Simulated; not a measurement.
SnGeH: single-point calculation (part 1 of 2)

- system: SnGeH (slab, 3 atoms in the cell)
- method: DFT PBE+D3(BJ), scalar-relativistic, plane waves, PAW, PAW set soft_1, spin-polarised

Figures and captions count atoms from 1; the log counts them from 0 in places.

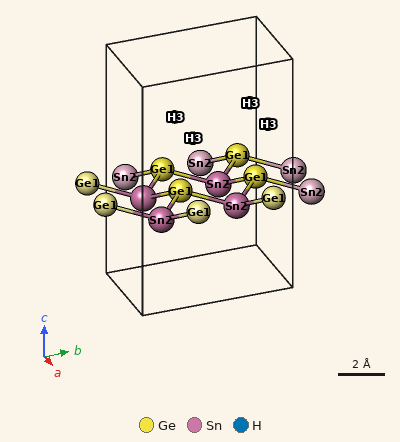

Fig. 1: The structure (ball-and-stick view of the 2 × 2 repeat of the cell, with the vacuum cut short, seen slightly off an axis; neighbours outside the cell are drawn fainter; atoms are numbered from 1 in the order of the input).

Summary

- outcome: converged
- electrons treated: 29
- free energy: −10332.4573 eV
- work function, top face: 5.21 eV
- work function, bottom face: 4.23 eV
- Fermi energy: −2.277 eV
- gap on the k-point mesh: 0.14 eV
- net moment of the cell: 1.00 μB
- integrated absolute moment: 1.24 μB
- work function (upper face): 5.21 eV
- largest force (length of the vector): 0.753 eV/Å
- hardware: 1 thread of Arm Neoverse V1, 24 GiB of memory available, shared host
- wall time: 33 s
- peak memory: 0.49 GiB

The program warns: the exchange-correlation potential is rough where the density is thin.

The input
```yaml
crystal:
  lattice:
    - [4.3384064002, 0.0, 0.0]
    - [-2.1692032001, 3.7571701546, 0.0]
    - [0.0, 0.0, 18.1770937328]
  atoms:
    - { symbol: Ge, position: [0.3333333333, 0.6666666667, 0.2628084447] }
    - { symbol: Sn, position: [0.6666666667, 0.3333333333, 0.2200571807] }
    - { symbol: H, position: [0.5555555556, 0.7777777778, 0.4003441826], spin: 1.0 }
basis:
  ecutwfc: 420
kpoints:
  mp_grid: { grid: [6, 6, 1] }
hamiltonian:
  xc: pbe
  pseudopotentials: { kind: paw, paw: { folder: soft_1 } }
  dispersion: d3bj
scf:
  occupations: { method: gaussian, width: 0.05 }
output:
  forces: true
  eigenvalues: true
  populations: true
  write_density: true
  write_potential: true
  elf: true
  volumetric_format: npy
magnetization:
  spin_polarized: true
efield:
  axis: 3
  dipole_correction: true
  ramp_width: 0.04
```

Run as:
```bash
dft run input.yaml --threads 1 --pin off --max-ram 3072MiB --backend cpu --events-out ev --progress --plain --runs-dir out
```

Log
```
Engine: dft, aarch64-unknown-linux-gnu
Pseudopotentials: kind: paw
Pseudopotential: Ge, paw, valence charge 14, recommended cutoff 420 eV (normal), [file]
Pseudopotential: Sn, paw, valence charge 14, recommended cutoff 420 eV (normal), [file]
Pseudopotential: H, paw, valence charge 1, recommended cutoff 420 eV (normal), [file]
Functional definition: PBE
  parameter kappa = 0.804
  parameter beta = 0.06672455060314922
  exchange = pbe_x(kappa = kappa, mu = beta*pi^2/3)
  correlation = pbe_c(beta = beta)
Crystal: 3 atoms, lattice volume = 296.289 Å³
Basis set: ecut = 420 eV, 5815 PW (Γ), exchange–correlation on 60×60×250 points (8 copies of the dense FFT grid, shifted against one another)
Bands: 19, of which v1, the nominal top of the filled ones, is band 15 counted from 1 (14 counted from 0)
Symmetry: 2 space group operations
k-points: 13 of 36 (time reversal used)
Non-local potential: Ge, projectors of the file, l = 0: 2, l = 1: 2, l = 2: 3, l = 3: 1
Non-local potential: Sn, projectors of the file, l = 0: 2, l = 1: 2, l = 2: 2, l = 3: 1
Non-local potential: H, projectors of the file, l = 0: 2, l = 1: 1
PAW form: soft (Blöchl's): semilocal exchange-correlation on the pseudo side does not see the compensation charge
PAW one-centre angular grid: Ge, 590 points (default); XC on 64 Gauss nodes
PAW one-centre angular grid: Sn, 590 points (default); XC on 64 Gauss nodes
PAW one-centre angular grid: H, 110 points (default); XC on 64 Gauss nodes
Starting moments: Σ|m| = 1 μB on 1 of 3 sites
Initial wavefunctions: pseudopotential atomic-orbital guess
Functional: x = pbe(κ = 0.804, μ = 0.2195149727645171), c = pbe(β = 0.06672455060314922)
iter 1 solved again at ethr=2.50e-3 eV; its pass at ethr=3.10e-3 eV (dr2=7.24e-1 eV) is discarded
SCF iter   1: F=—  HF=-10332.552924 eV  |F-HF|=—  |Δ(HF+E_count)|=         —  Δρ=6.19e-3 (↑6.02e-3 ↓6.19e-3)  dr2=7.38e-1  dr2_m=5.99e-3  M=0.944 μB ∫|m|=1.045 μB  β_m=0.30  ethr=2.50e-3  p=0.000 e·Å  D=1.35e-6 V/Å  ΔV_dip=-0.00 eV  dr2_dipole=3.15e-2  V_vac-E_F(+/−)=5.17/5.17 eV  ⟨swp⟩=1.0  Hψ=3628  notcnv=0
efield: sawtooth ramp at fractional position 0.7902 (placed from the atoms, in the widest stretch of the axis that holds none; the zero of the levels goes with the place), width 0.0400; the density the first Hamiltonian is built on has a dipole p = 0.000 e·Å; the dipole correction subtracts the counter field D = 1.35e-6 V/Å, which shifts the + side's vacuum level by -0.00 eV against the − side's; the planar-averaged density in the ramp window peaks in size at 1.2e-6 e/Å³
preconditioner: auto → Resta (q_TF=auto, 1.852 Å⁻¹)  ε∞=1.7  [insulator: Δε(μ)=0.233 eV  Ē_g=7.725 eV  σ=0.050 eV  W_gap=0.51  n_scr=40 (ndim 8)  ℏωp=6.5 eV  f_vac=0.661  D(μ)=0.65/eV (n_scr^D=2)  ε∞_Penn≈1.7  vacuum switching on, ρ_ref=4.3e-3 e/Å³]
spin=Collinear: Resta preconditioning applied to the charge; magnetization (m = ρ↑ − ρ↓) channel mixes plain (no charge-response kernel on spin).
SCF iter   2: F=—  HF=-10332.451745 eV  |F-HF|=—  |Δ(HF+E_count)|=   1.01e-1  Δρ=4.28e-3 (↑4.28e-3 ↓4.03e-3)  dr2=2.36e-1  dr2_m=4.04e-3  M=0.949 μB ∫|m|=1.078 μB  β_m=0.30  ethr=2.50e-3  p=-0.060 e·Å  D=-3.66e-2 V/Å  ΔV_dip=0.67 eV  dr2_dipole=1.79e-3  V_vac-E_F(+/−)=5.31/4.65 eV  ⟨swp⟩=3.0  Hψ=816  notcnv=0  defer=2  κ⁻¹=1.0e0(r=1)
preconditioner: auto → LDOS  [metal: Δε(μ)=0.065 eV  Ē_g=7.596 eV  σ=0.050 eV  W_gap=0.50  n_scr=40 (ndim 8)  ℏωp=6.5 eV  f_vac=0.665  D(μ)=0.96/eV (n_scr^D=4)]
spin=Collinear: LDOS preconditioning applied to the charge; magnetization (m = ρ↑ − ρ↓) channel mixes plain (no charge-response kernel on spin).
SCF iter   3: F=—  HF=-10332.430998 eV  |F-HF|=—  |Δ(HF+E_count)|=   2.07e-2  Δρ=2.86e-3 (↑2.86e-3 ↓2.68e-3)  dr2=8.64e-2  dr2_m=3.36e-3  M=0.975 μB ∫|m|=1.113 μB  β_m=0.30  ethr=8.15e-4  p=-0.062 e·Å  D=-3.78e-2 V/Å  ΔV_dip=0.69 eV  dr2_dipole=8.78e-4  V_vac-E_F(+/−)=5.14/4.46 eV  ⟨swp⟩=2.7  Hψ=657  notcnv=0  defer=2  κ⁻¹=9.2e-2(r=2)
SCF iter   4: F=—  HF=-10332.431710 eV  |F-HF|=—  |Δ(HF+E_count)|=   7.12e-4  Δρ=1.32e-3 (↑1.32e-3 ↓1.29e-3)  dr2=5.86e-3  dr2_m=3.24e-3  M=0.988 μB ∫|m|=1.138 μB  β_m=0.30  ethr=2.98e-4  p=-0.061 e·Å  D=-3.73e-2 V/Å  ΔV_dip=0.68 eV  dr2_dipole=1.66e-4  V_vac-E_F(+/−)=4.89/4.21 eV  ⟨swp⟩=3.5  Hψ=875  notcnv=0  defer=8  κ⁻¹=1.7e-3(r=3)
SCF iter   5: F=—  HF=-10332.440369 eV  |F-HF|=—  |Δ(HF+E_count)|=   8.66e-3  Δρ=9.93e-4 (↑9.93e-4 ↓9.73e-4)  dr2=1.44e-3  dr2_m=2.40e-3  M=0.989 μB ∫|m|=1.153 μB  β_m=0.30  ethr=2.02e-5  p=-0.068 e·Å  D=-4.16e-2 V/Å  ΔV_dip=0.76 eV  dr2_dipole=8.71e-6  V_vac-E_F(+/−)=4.94/4.18 eV  ⟨swp⟩=2.8  Hψ=893  notcnv=0  defer=8  κ⁻¹=2.1e-4(r=4)
SCF iter   6: F=—  HF=-10332.445946 eV  |F-HF|=—  |Δ(HF+E_count)|=   5.58e-3  Δρ=8.70e-4 (↑7.67e-4 ↓8.70e-4)  dr2=6.01e-4  dr2_m=1.78e-3  M=0.989 μB ∫|m|=1.164 μB  β_m=0.30  ethr=4.95e-6  p=-0.071 e·Å  D=-4.33e-2 V/Å  ΔV_dip=0.79 eV  dr2_dipole=1.36e-4  V_vac-E_F(+/−)=4.97/4.18 eV  ⟨swp⟩=2.2  Hψ=700  notcnv=0  defer=8  κ⁻¹=1.0e-4(r=5)
SCF iter   7: F=—  HF=-10332.449534 eV  |F-HF|=—  |Δ(HF+E_count)|=   3.59e-3  Δρ=7.14e-4 (↑7.14e-4 ↓6.65e-4)  dr2=1.14e-4  dr2_m=1.28e-3  M=0.994 μB ∫|m|=1.178 μB  β_m=0.30  ethr=2.07e-6  p=-0.078 e·Å  D=-4.76e-2 V/Å  ΔV_dip=0.87 eV  dr2_dipole=6.67e-6  V_vac-E_F(+/−)=5.04/4.17 eV  ⟨swp⟩=2.2  Hψ=728  notcnv=0  defer=8  κ⁻¹=3.6e-5(r=6)
SCF iter   8: F=—  HF=-10332.451913 eV  |F-HF|=—  |Δ(HF+E_count)|=   2.38e-3  Δρ=6.02e-4 (↑5.58e-4 ↓6.02e-4)  dr2=1.68e-4  dr2_m=9.05e-4  M=0.994 μB ∫|m|=1.186 μB  β_m=0.30  ethr=3.94e-7  p=-0.077 e·Å  D=-4.73e-2 V/Å  ΔV_dip=0.86 eV  dr2_dipole=3.58e-5  V_vac-E_F(+/−)=5.05/4.19 eV  ⟨swp⟩=3.1  Hψ=1009  notcnv=0  defer=8  κ⁻¹=2.8e-5(r=7)
SCF iter   9: F=—  HF=-10332.453721 eV  |F-HF|=—  |Δ(HF+E_count)|=   1.81e-3  Δρ=5.47e-4 (↑4.43e-4 ↓5.47e-4)  dr2=7.65e-4  dr2_m=6.42e-4  M=0.994 μB ∫|m|=1.193 μB  β_m=0.30  ethr=3.94e-7  p=-0.077 e·Å  D=-4.68e-2 V/Å  ΔV_dip=0.85 eV  dr2_dipole=1.87e-4  V_vac-E_F(+/−)=5.05/4.20 eV  ⟨swp⟩=2.0  Hψ=602  notcnv=0  defer=8  κ⁻¹=4.3e-6(r=8)
SCF iter  10: F=—  HF=-10332.454986 eV  |F-HF|=—  |Δ(HF+E_count)|=   1.27e-3  Δρ=4.71e-4 (↑3.57e-4 ↓4.71e-4)  dr2=8.98e-4  dr2_m=4.43e-4  M=0.994 μB ∫|m|=1.199 μB  β_m=1.20  ethr=3.94e-7  p=-0.078 e·Å  D=-4.76e-2 V/Å  ΔV_dip=0.86 eV  dr2_dipole=2.30e-4  V_vac-E_F(+/−)=5.07/4.21 eV  ⟨swp⟩=2.0  Hψ=610  notcnv=0  defer=8
Mixer restart at iter 10: flushing history
spin-set hold released at iteration 10 (site moments contracting): the magnetisation degrees of freedom join the quasi-Newton model from the next iteration; the mixer history was flushed
SCF iter  11: F=—  HF=-10332.457405 eV  |F-HF|=—  |Δ(HF+E_count)|=   2.42e-3  Δρ=2.60e-4 (↑1.58e-4 ↓2.60e-4)  dr2=1.75e-3  dr2_m=5.93e-5  M=0.996 μB ∫|m|=1.220 μB  β_m=0.48  ethr=3.94e-7  p=-0.080 e·Å  D=-4.89e-2 V/Å  ΔV_dip=0.89 eV  dr2_dipole=4.17e-4  V_vac-E_F(+/−)=5.12/4.23 eV  ⟨swp⟩=3.0  Hψ=927  notcnv=0  defer=8
density mixer auto → msr1: a metal under ldos (density of states about μ 0.50 of a free-electron gas's, 40 screened modes)
SCF iter  12: F=—  HF=-10332.457164 eV  |F-HF|=—  |Δ(HF+E_count)|=   2.41e-4  Δρ=1.49e-4 (↑1.49e-4 ↓1.42e-4)  dr2=2.28e-4  dr2_m=4.27e-5  M=0.997 μB ∫|m|=1.222 μB  β_m=0.65  ethr=3.94e-7  p=-0.085 e·Å  D=-5.18e-2 V/Å  ΔV_dip=0.94 eV  dr2_dipole=2.18e-5  V_vac-E_F(+/−)=5.16/4.22 eV  ⟨swp⟩=2.0  Hψ=621  notcnv=0  defer=8
SCF iter  13: F=—  HF=-10332.457327 eV  |F-HF|=—  |Δ(HF+E_count)|=   1.62e-4  Δρ=5.51e-5 (↑5.51e-5 ↓3.35e-5)  dr2=3.64e-5  dr2_m=2.15e-6  M=0.998 μB ∫|m|=1.230 μB  β_m=0.61  ethr=3.94e-7  p=-0.088 e·Å  D=-5.36e-2 V/Å  ΔV_dip=0.97 eV  dr2_dipole=5.04e-6  V_vac-E_F(+/−)=5.20/4.23 eV  ⟨swp⟩=2.6  Hψ=924  notcnv=0  defer=8
SCF iter  14: F=—  HF=-10332.457344 eV  |F-HF|=—  |Δ(HF+E_count)|=   1.75e-5  Δρ=2.87e-5 (↑2.87e-5 ↓1.55e-5)  dr2=5.23e-6  dr2_m=7.86e-7  M=0.998 μB ∫|m|=1.230 μB  β_m=0.75  ethr=1.25e-7  p=-0.088 e·Å  D=-5.39e-2 V/Å  ΔV_dip=0.98 eV  dr2_dipole=1.08e-6  V_vac-E_F(+/−)=5.21/4.23 eV  ⟨swp⟩=3.0  Hψ=808  notcnv=0  defer=10
SCF iter  15: F=—  HF=-10332.457348 eV  |F-HF|=—  |Δ(HF+E_count)|=   4.18e-6  Δρ=7.75e-6 (↑7.75e-6 ↓4.75e-6)  dr2=2.82e-7  dr2_m=4.80e-8  M=0.998 μB ∫|m|=1.230 μB  β_m=0.64  ethr=1.80e-8  p=-0.088 e·Å  D=-5.37e-2 V/Å  ΔV_dip=0.98 eV  dr2_dipole=1.49e-8  V_vac-E_F(+/−)=5.21/4.23 eV  ⟨swp⟩=2.2  Hψ=655  notcnv=0  defer=10
SCF iter  16: F=—  HF=-10332.457348 eV  |F-HF|=—  |Δ(HF+E_count)|=   2.13e-7  Δρ=2.08e-6 (↑1.64e-6 ↓2.08e-6)  dr2=2.55e-8  dr2_m=6.96e-9  M=0.998 μB ∫|m|=1.230 μB  β_m=0.68  ethr=3.45e-10  p=-0.088 e·Å  D=-5.37e-2 V/Å  ΔV_dip=0.98 eV  dr2_dipole=1.20e-9  V_vac-E_F(+/−)=5.20/4.23 eV  ⟨swp⟩=14.6  Hψ=4038  notcnv=0
SCF iter  17: F=—  HF=-10332.457348 eV  |F-HF|=—  |Δ(HF+E_count)|=   6.59e-8  Δρ=9.38e-7 (↑6.86e-7 ↓9.38e-7)  dr2=3.72e-9  dr2_m=1.56e-9  M=0.998 μB ∫|m|=1.230 μB  β_m=0.74  ethr=8.78e-11  p=-0.088 e·Å  D=-5.37e-2 V/Å  ΔV_dip=0.98 eV  dr2_dipole=6.41e-10  V_vac-E_F(+/−)=5.21/4.23 eV  ⟨swp⟩=10.1  Hψ=3076  notcnv=0
SCF iter  18: F=-10332.457349 eV  HF=-10332.457349 eV  |F-HF|=5.17e-10  |Δ(HF+E_count)|=   1.37e-8  Δρ=3.44e-7 (↑3.01e-7 ↓3.44e-7)  dr2=4.31e-10  dr2_m=2.59e-10  M=0.998 μB ∫|m|=1.230 μB  ethr=1.28e-11  p=-0.088 e·Å  D=-5.37e-2 V/Å  ΔV_dip=0.98 eV  dr2_dipole=1.29e-10  V_vac-E_F(+/−)=5.21/4.23 eV  ⟨swp⟩=9.2  Hψ=2947  notcnv=0
SCF 1 converged in 18 iterations: F = -10332.457349 eV  dr2 = 4.31e-10
  greatest PAW one-centre occupation: 0.998 electrons in one spin orbital (limit 2), on the Ge atom at site 0 (counted from 0), in its partial waves of l = 2
```

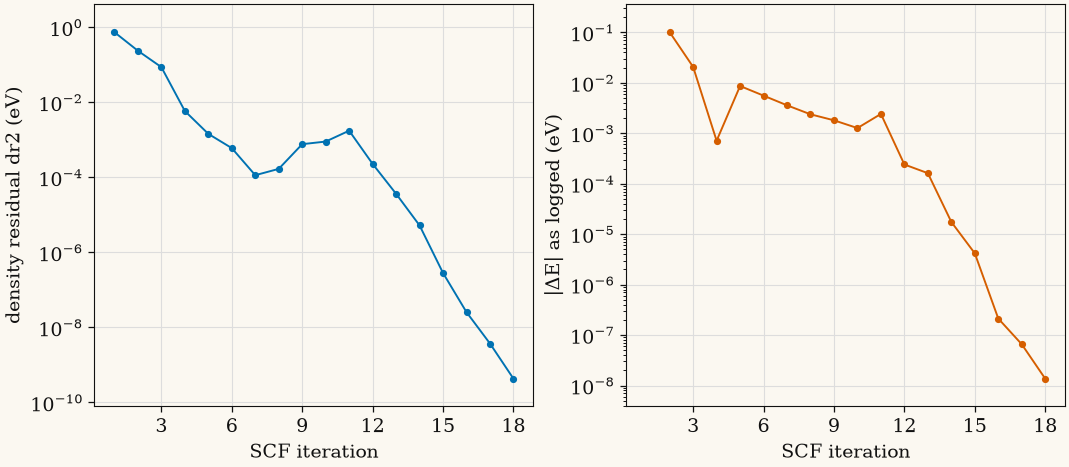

Fig. 2: Convergence of the self-consistent field: density residual dr2 and size of the energy change against the SCF iteration. The residual comes down, with one marked jump up, by a factor of about 5, at step 9.
